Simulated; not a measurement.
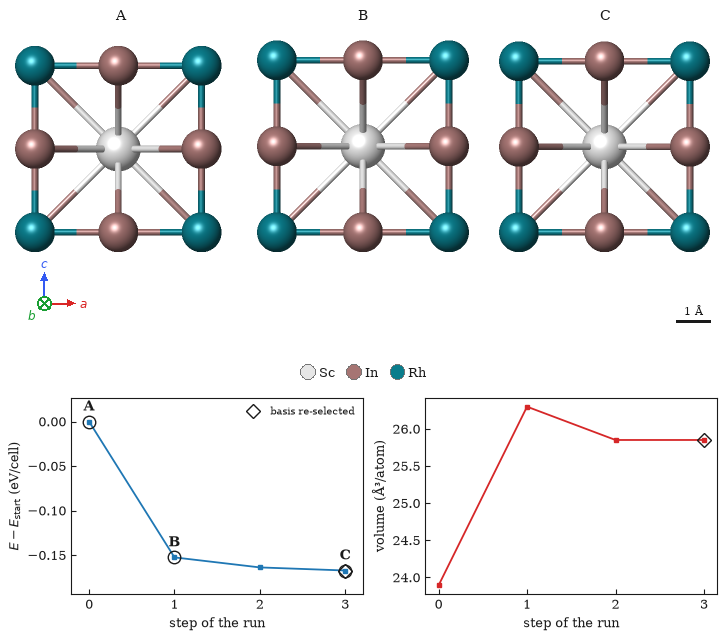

Frames of a relaxation of solid ScIn$_{3}$Rh (a generated structure, set up in Pm-3m) (coarse preliminary run), marked on the history of the run. The picture is a ball-and-stick view of the cell of the calculation, seen along the b axis.

The calculation used an electronic-structure code, DFT PBE, scalar-relativistic, plane waves, PAW. Set-up: plane-wave cutoff 420 eV; k-point mesh 4 × 4 × 4; occupations gaussian; smearing width 0.1 eV; no spin polarisation; cell and atoms relaxed; force threshold 0.04 eV/Å; at most 70 steps.

**What happens along the run?**

After 2 accepted moves (3 points after the start) the energy has fallen by 0.167 eV per cell of the calculation. All forces vanish by symmetry, so only the cell relaxes. The pressure goes from 6.15 to −0.21 GPa. At 1 point the geometry stayed and the basis and grid were re-selected for the new cell (energy shift of 3.5 meV per cell of the calculation at most each time). The atoms keep their places relative to the cell (all moves are under 0.005 Å). The volume changes by +8.2 %, with a = b = c 4.925 → 5.056 Å (+2.7 %). Among the contacts that change: In–Sc 3.483 → 3.575 Å, In–Rh 2.463 → 2.528 Å. The space group stays Pm-3m (No. 221). From step 0 to 1: volume +10.1 %, energy −0.152 eV per cell of the calculation. From step 1 to 3: volume −1.7 %, energy −14.7 meV per cell of the calculation.

```
step  E − E(0), meV/atom  pressure, GPa  volume, Å³/atom                      note
   0                0.00           6.15           23.893                          
   1              -30.50          -1.28           26.299                          
   2              -32.75          -0.19           25.851                          
   3              -33.44          -0.21           25.851  same geometry, new basis
```

Timing: the PBE cell relaxation behind this (5 atoms in its input) took 13 s on one thread of Intel Xeon 6975P-C (Granite Rapids), with a peak memory of 0.49 GiB. Launch command: `dft run input.yaml --threads 1 --pin off --max-ram 2560MiB --backend cpu --events-out ev --progress --plain --runs-dir out`. The host was shared, so the time is rough. The program was a development build.
